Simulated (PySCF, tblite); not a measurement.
# CH₃NSeSi: dynamics, then NMR shifts and electronic excitations on frames, part 2 of 2

tblite 0.8.0 and PySCF 2.14.0. Atoms count from 0. Earlier steps stand in the parts before.

**8. Excited states and response: 625 fs, PBE0/def2-SVPD**

What the job is given:

```
{"job": {"kind": "uv", "xc": "PBE0", "basis": "def2-SVPD", "nstates": 5, "ntriplets": 0}, "charge": 0, "multiplicity": 1}
N      1.671600    -1.107800     0.314700
C      0.571000    -0.846300     0.386400
Si    -1.260800    -0.887300     0.777600
Se    -2.722400    -0.299000    -0.969700
H     -1.449300     0.113200     1.801300
H     -1.510900    -2.190800     1.381000
H     -3.741000    -0.892600    -0.167400
```

With the program's defaults for keys left out, this is: TDDFT PBE0/def2-SVPD, vertical, gas phase, core orbitals frozen in the response.

Standard output:

```text
coarse grid: 31464 points
cycle   1  E = -2784.6994315518  dE = -6.112e-01  |g| = 3.745e-01  |ddm| = 3.240e+00
cycle   2  E = -2784.5927960092  dE =  1.066e-01  |g| = 7.645e-01  |ddm| = 1.294e+00
cycle   3  E = -2784.7364754550  dE = -1.437e-01  |g| = 1.021e-01  |ddm| = 8.101e-01
cycle   4  E = -2784.7387684314  dE = -2.293e-03  |g| = 2.969e-02  |ddm| = 1.521e-01
cycle   5  E = -2784.7390163457  dE = -2.479e-04  |g| = 8.142e-03  |ddm| = 4.896e-02
cycle   6  E = -2784.7390258151  dE = -9.469e-06  |g| = 1.322e-03  |ddm| = 1.205e-02
final grid: 63320 points
cycle   7  E = -2784.7389992407  dE = -5.173e-08  |g| = 1.418e-03  |ddm| = 4.409e-03
cycle   8  E = -2784.7389990958  dE =  1.449e-07  |g| = 1.700e-03  |ddm| = 3.984e-03
cycle   9  E = -2784.7389996071  dE = -5.112e-07  |g| = 4.184e-04  |ddm| = 2.173e-03
cycle  10  E = -2784.7389996460  dE = -3.894e-08  |g| = 4.106e-05  |ddm| = 3.622e-04
cycle  11  E = -2784.7389996465  dE = -4.675e-10  |g| = 7.973e-06  |ddm| = 6.391e-05
converged SCF energy = -2784.7389996465

Static polarisability (au): isotropic 70.527, principal 56.699 62.964 91.919

Singlet excitations
state   eV       nm        f      main configurations
  1   4.6992    263.8   0.00895   H->L 0.96
  2   5.3695    230.9   0.00871   H->L+1 0.87, H->L+2 0.08
  3   6.0648    204.4   0.00665   H->L+2 0.86, H->L+1 0.09
  4   6.3594    195.0   0.00193   H->L+3 0.96
  5   6.8839    180.1   0.01664   H->L+4 0.81, H-2->L 0.11
```

Wall time 18 s (1 thread of Intel Xeon at 2.50GHz, shared host).

This run: HOMO -7.61 eV, LUMO -1.51 eV; lowest singlet 4.70 eV.

**9. Shielding tensors: 800 fs, PBE0/pcSseg-1**

What the job is given:

```
{"job": {"kind": "nmr", "xc": "PBE0", "basis": "pcSseg-1", "pop": false}, "charge": 0, "multiplicity": 1}
N      1.316700    -1.365400     0.661500
C      0.190600    -1.084300     0.713800
Si    -1.596600    -0.650600     1.091600
Se    -2.784800    -0.451600    -0.781400
H     -1.717800     0.590100     1.879900
H     -2.024200    -1.699800     1.995100
H     -2.667000     0.942800    -0.980100
```

With the program's defaults for keys left out, this is: GIAO PBE0/pcSseg-1 NMR shielding, non-relativistic, gas phase.

Standard output:

```text
coarse grid: 31464 points
cycle   1  E = -2784.8727067404  dE = -6.968e-01  |g| = 7.335e-01  |ddm| = 2.658e+00
cycle   2  E = -2784.7632278968  dE =  1.095e-01  |g| = 8.563e-01  |ddm| = 7.919e-01
cycle   3  E = -2784.8671490447  dE = -1.039e-01  |g| = 4.874e-01  |ddm| = 7.207e-01
cycle   4  E = -2784.9174332331  dE = -5.028e-02  |g| = 4.541e-02  |ddm| = 2.459e-01
cycle   5  E = -2784.9177031528  dE = -2.699e-04  |g| = 8.369e-03  |ddm| = 3.951e-02
cycle   6  E = -2784.9177214012  dE = -1.825e-05  |g| = 2.138e-03  |ddm| = 1.145e-02
cycle   7  E = -2784.9177227384  dE = -1.337e-06  |g| = 4.993e-04  |ddm| = 2.621e-03
final grid: 63320 points
cycle   8  E = -2784.9177158557  dE =  1.061e-07  |g| = 8.981e-04  |ddm| = 1.338e-03
cycle   9  E = -2784.9177150545  dE =  8.013e-07  |g| = 2.111e-03  |ddm| = 1.787e-03
cycle  10  E = -2784.9177160389  dE = -9.844e-07  |g| = 1.846e-04  |ddm| = 1.161e-03
cycle  11  E = -2784.9177160474  dE = -8.521e-09  |g| = 1.198e-05  |ddm| = 1.834e-04
cycle  12  E = -2784.9177160474  dE = -3.274e-11  |g| = 2.240e-06  |ddm| = 1.357e-05
converged SCF energy = -2784.9177160474

GIAO shielding tensors (ppm)
atom      isotropic    diamagn.    paramagn.     s11        s22        s33       span
  0 N     -105.581     336.861    -442.442   -313.857   -294.008    291.124    604.981
  1 C       59.941     262.470    -202.530    -58.424    -51.128    289.374    347.798
  2 Si     416.253     877.809    -461.555    360.767    422.177    465.816    105.048
  3 Se    2283.530    3000.196    -716.666   2090.007   2199.622   2560.962    470.955
  4 H       26.248      27.536      -1.289     21.934     24.589     32.220     10.286
  5 H       26.848      26.108       0.740     22.462     25.606     32.476     10.015
  6 H       31.420      31.132       0.288     21.271     24.949     48.040     26.769
```

It took 16 s on 1 thread of Intel Xeon at 2.50GHz, shared host.

Key values: δ C1 127.0, N0 373.3, Si2 -67.1, Se3 -525, H4 5.47, H5 4.87 ppm.

**10. TDDFT and polarisability: 800 fs, PBE0/def2-SVPD**

Same as in step 9 but for these lines:

```diff
@@ -1,2 +1,2 @@
-{"job": {"kind": "nmr", "xc": "PBE0", "basis": "pcSseg-1", "pop": false}, "charge": 0, "multiplicity": 1}
+{"job": {"kind": "uv", "xc": "PBE0", "basis": "def2-SVPD", "nstates": 5, "ntriplets": 0}, "charge": 0, "multiplicity": 1}
 N      1.316700    -1.365400     0.661500
```

Level: TDDFT PBE0/def2-SVPD, vertical, gas phase, core orbitals frozen in the response.

Standard output:

```text
coarse grid: 31464 points
cycle   1  E = -2784.7080611949  dE = -5.943e-01  |g| = 3.561e-01  |ddm| = 3.288e+00
cycle   2  E = -2784.5972373667  dE =  1.108e-01  |g| = 7.712e-01  |ddm| = 1.183e+00
cycle   3  E = -2784.7413023150  dE = -1.441e-01  |g| = 9.410e-02  |ddm| = 7.404e-01
cycle   4  E = -2784.7433130678  dE = -2.011e-03  |g| = 2.439e-02  |ddm| = 1.334e-01
cycle   5  E = -2784.7434733546  dE = -1.603e-04  |g| = 6.928e-03  |ddm| = 4.006e-02
cycle   6  E = -2784.7434806386  dE = -7.284e-06  |g| = 1.076e-03  |ddm| = 9.921e-03
final grid: 63320 points
cycle   7  E = -2784.7434669690  dE = -4.182e-08  |g| = 1.135e-03  |ddm| = 3.740e-03
cycle   8  E = -2784.7434668809  dE =  8.807e-08  |g| = 1.341e-03  |ddm| = 3.150e-03
cycle   9  E = -2784.7434671965  dE = -3.156e-07  |g| = 3.689e-04  |ddm| = 1.683e-03
cycle  10  E = -2784.7434672269  dE = -3.036e-08  |g| = 2.837e-05  |ddm| = 3.077e-04
cycle  11  E = -2784.7434672271  dE = -2.051e-10  |g| = 5.137e-06  |ddm| = 4.306e-05
converged SCF energy = -2784.7434672271

Static polarisability (au): isotropic 69.221, principal 55.233 65.215 87.214

Singlet excitations
state   eV       nm        f      main configurations
  1   5.2546    236.0   0.01613   H->L 0.98
  2   5.5797    222.2   0.01084   H->L+1 0.88, H->L+2 0.09
  3   6.1548    201.4   0.01287   H->L+2 0.87, H->L+1 0.10
  4   6.6905    185.3   0.00281   H->L+3 0.79, H-2->L 0.13
  5   6.7464    183.8   0.00030   H-2->L 0.54, H->L+3 0.18, H-1->L+1 0.10
```

Wall time 19 s (1 thread of Intel Xeon at 2.50GHz, shared host).

This run: HOMO -7.84 eV, LUMO -1.29 eV; lowest singlet 5.25 eV.

**11. NMR shieldings: 1000 fs, PBE0/pcSseg-1**

What the job is given:

```
{"job": {"kind": "nmr", "xc": "PBE0", "basis": "pcSseg-1", "pop": false}, "charge": 0, "multiplicity": 1}
N      1.151900    -1.806200     0.810700
C      0.112600    -1.452900     1.071500
Si    -1.629400    -1.056200     1.343300
Se    -2.729500    -0.072300    -0.425600
H     -1.724500    -0.134500     2.554600
H     -2.399400    -2.248400     1.505500
H     -1.517900     0.689400    -0.737500
```

Method: GIAO PBE0/pcSseg-1 NMR shielding, non-relativistic, gas phase.

Standard output:

```text
coarse grid: 31464 points
cycle   1  E = -2784.8719161291  dE = -6.695e-01  |g| = 7.307e-01  |ddm| = 2.650e+00
cycle   2  E = -2784.7833970167  dE =  8.852e-02  |g| = 7.977e-01  |ddm| = 7.861e-01
cycle   3  E = -2784.8727218219  dE = -8.932e-02  |g| = 4.544e-01  |ddm| = 6.893e-01
cycle   4  E = -2784.9160049494  dE = -4.328e-02  |g| = 4.307e-02  |ddm| = 2.314e-01
cycle   5  E = -2784.9162695993  dE = -2.646e-04  |g| = 7.995e-03  |ddm| = 3.806e-02
cycle   6  E = -2784.9162878395  dE = -1.824e-05  |g| = 2.587e-03  |ddm| = 1.167e-02
cycle   7  E = -2784.9162893073  dE = -1.468e-06  |g| = 6.105e-04  |ddm| = 3.279e-03
final grid: 63320 points
cycle   8  E = -2784.9162683540  dE =  8.312e-08  |g| = 9.419e-04  |ddm| = 1.742e-03
cycle   9  E = -2784.9162678524  dE =  5.016e-07  |g| = 1.812e-03  |ddm| = 2.166e-03
cycle  10  E = -2784.9162685176  dE = -6.652e-07  |g| = 3.214e-04  |ddm| = 1.214e-03
cycle  11  E = -2784.9162685375  dE = -1.989e-08  |g| = 1.701e-05  |ddm| = 2.477e-04
cycle  12  E = -2784.9162685376  dE = -8.458e-11  |g| = 2.277e-06  |ddm| = 2.429e-05
converged SCF energy = -2784.9162685376

GIAO shielding tensors (ppm)
atom      isotropic    diamagn.    paramagn.     s11        s22        s33       span
  0 N     -101.560     337.714    -439.274   -301.441   -290.570    287.331    588.772
  1 C       68.429     262.223    -193.795    -46.190    -38.657    290.134    336.324
  2 Si     416.432     877.526    -461.095    357.608    429.013    462.675    105.067
  3 Se    2239.065    3002.759    -763.693   1958.219   2186.187   2572.789    614.570
  4 H       25.850      25.727       0.122     21.051     24.538     31.960     10.909
  5 H       26.877      26.042       0.835     22.712     24.802     33.117     10.405
  6 H       30.798      32.290      -1.492     20.645     26.047     45.703     25.058
```

Run time: 16 s. Hardware: 1 thread of Intel Xeon at 2.50GHz, shared host.

In short: δ C1 118.5, N0 369.3, Si2 -67.3, Se3 -481, H4 5.87, H5 4.84 ppm.

**12. Excited states and response: 1000 fs, PBE0/def2-SVPD**

Same as in step 11 but for these lines:

```diff
@@ -1,2 +1,2 @@
-{"job": {"kind": "nmr", "xc": "PBE0", "basis": "pcSseg-1", "pop": false}, "charge": 0, "multiplicity": 1}
+{"job": {"kind": "uv", "xc": "PBE0", "basis": "def2-SVPD", "nstates": 5, "ntriplets": 0}, "charge": 0, "multiplicity": 1}
 N      1.151900    -1.806200     0.810700
```

With the program's defaults for keys left out, this is: TDDFT PBE0/def2-SVPD, vertical, gas phase, core orbitals frozen in the response.

Standard output:

```text
coarse grid: 31464 points
cycle   1  E = -2784.7066004194  dE = -5.665e-01  |g| = 3.546e-01  |ddm| = 3.232e+00
cycle   2  E = -2784.6148340259  dE =  9.177e-02  |g| = 7.154e-01  |ddm| = 1.215e+00
cycle   3  E = -2784.7395237786  dE = -1.247e-01  |g| = 9.722e-02  |ddm| = 7.427e-01
cycle   4  E = -2784.7415823968  dE = -2.059e-03  |g| = 2.601e-02  |ddm| = 1.344e-01
cycle   5  E = -2784.7417599773  dE = -1.776e-04  |g| = 8.201e-03  |ddm| = 4.345e-02
cycle   6  E = -2784.7417704444  dE = -1.047e-05  |g| = 1.101e-03  |ddm| = 1.158e-02
cycle   7  E = -2784.7417707750  dE = -3.306e-07  |g| = 2.432e-04  |ddm| = 2.215e-03
final grid: 63320 points
cycle   8  E = -2784.7417308036  dE = -1.121e-08  |g| = 2.585e-04  |ddm| = 1.678e-03
cycle   9  E = -2784.7417307973  dE =  6.307e-09  |g| = 3.199e-04  |ddm| = 8.177e-04
cycle  10  E = -2784.7417308221  dE = -2.480e-08  |g| = 7.086e-05  |ddm| = 4.284e-04
cycle  11  E = -2784.7417308231  dE = -1.081e-09  |g| = 1.517e-05  |ddm| = 7.425e-05
cycle  12  E = -2784.7417308232  dE = -6.366e-11  |g| = 1.395e-06  |ddm| = 1.434e-05
converged SCF energy = -2784.7417308232

Static polarisability (au): isotropic 70.178, principal 56.686 66.175 87.673

Singlet excitations
state   eV       nm        f      main configurations
  1   4.6185    268.5   0.00869   H->L 0.96
  2   5.3001    233.9   0.00792   H->L+1 0.81, H->L+2 0.14
  3   5.8683    211.3   0.01203   H->L+2 0.82, H->L+1 0.16
  4   6.5303    189.9   0.00371   H->L+3 0.88
  5   6.8621    180.7   0.00948   H-2->L 0.74, H-1->L+1 0.10
```

It took 18 s on 1 thread of Intel Xeon at 2.50GHz, shared host.

In short: HOMO -7.55 eV, LUMO -1.59 eV; lowest singlet 4.62 eV.

**13. Run by run: NMR shifts**

Shifts (ppm), with basis size and wall time:

```tsv
frame	C1	H5	H4	H6	N0	Si2	Se3	functions	time
250 fs	119.1	5.48	5.29	1.08	351.7	-46.8	-303	114	28 s
425 fs	121.8	6.96	5.45	-0.74	371.6	-67.0	-415	114	16 s
625 fs	119.2	5.21	5.03	-0.37	368.2	-54.0	-483	114	16 s
800 fs	127.0	4.87	5.47	0.30	373.3	-67.1	-525	114	16 s
1000 fs	118.5	4.84	5.87	0.92	369.3	-67.3	-481	114	16 s
```

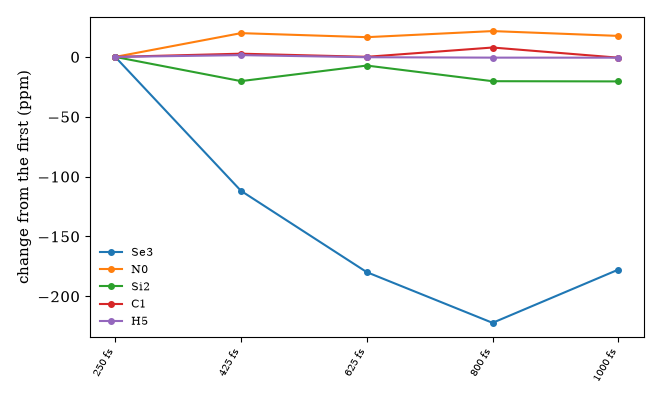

How five of the tabulated atoms move from run to run.

**14. Comparing the runs: electronic excitations**

Excitations and ground-state properties, with basis size and wall time:

```tsv
frame	lowest singlet (eV)	brightest (eV)	f	gap (eV)	α (Å³)	μ (D)	functions	time
250 fs	4.38	6.35	0.215	5.67	10.77	4.01	129	28 s
425 fs	4.38	6.51	0.020	5.67	10.53	3.10	129	18 s
625 fs	4.70	6.88	0.017	6.11	10.45	3.56	129	18 s
800 fs	5.25	5.25	0.016	6.55	10.26	3.50	129	19 s
1000 fs	4.62	5.87	0.012	5.97	10.40	2.45	129	18 s
```

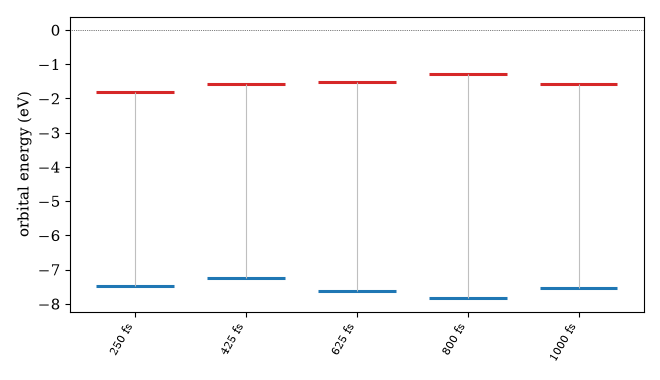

HOMO (blue) and LUMO (red) run by run.

**15. Summary of results**

The summary covers parts 1 to 2.

| quantity | value |
| --- | --- |
| thermostat | 400 K |
| mean temperature, second half | 374 K |
| mean potential energy above the minimum | 0.23 eV |
| ¹³C shifts against TMS (PBE0/pcSseg-1, 250 fs) | 119.1 ppm |
| ¹H shifts against TMS (PBE0/pcSseg-1, 250 fs) | 5.48, 5.29, 1.08 ppm |
| ¹⁵N shifts against NH3 (PBE0/pcSseg-1, 250 fs) | 351.7 ppm |
| ²⁹Si shifts against TMS (PBE0/pcSseg-1, 250 fs) | -46.8 ppm |
| ⁷⁷Se shifts against Me2Se (PBE0/pcSseg-1, 250 fs) | -303 ppm |
| surface potential, least and greatest | -1.71 V and 2.22 V |
| lowest singlet (PBE0/def2-SVPD, 250 fs) | 4.38 eV (283 nm), f = 0.012 |
| brightest single state of those computed | state 5, 6.35 eV, f = 0.215 |
| range of the shift of Se3 | -525 to -303 ppm |
| range of the lowest singlet | 4.38 to 5.25 eV |

What this shows: In the second half the potential energy averages 0.23 eV above the minimum; equipartition over 15 harmonic modes at 400 K would give 0.26 eV. With 7 atoms the temperature swings widely (200 to 637 K). Shifts at one fixed geometry are not the observed spectrum, which averages over the motion. In the first frame run (250 fs): The widest tensor belongs to N0: span 583 ppm, with a paramagnetic part of -422 ppm. By nearest atom (PBE0/pcSseg-1), the HOMO sits on Se3 81 %; H6 11 % and the LUMO on Si2 26 %; Se3 20 %. The lowest singlet, at 4.38 eV, is HOMO→LUMO 0.98 and is weak; of the 5 states computed, the strongest absorption comes from state 5 at 6.35 eV (the last computed, so partners may be missing). In ppm, Se3 moves most: its shift spreads over 222 ppm, from -525 (800 fs) to -303 (250 fs). The lowest singlet runs from 4.38 eV (425 fs) to 5.25 eV (800 fs), while the orbital gap spans 5.67 to 6.55 eV. The lowest state need not be the same one in every run. The runs solved for a few states only, so the brightest column depends on that window. Spin-orbit coupling is left out, which matters for shieldings and couplings at and beside the heavy atoms.
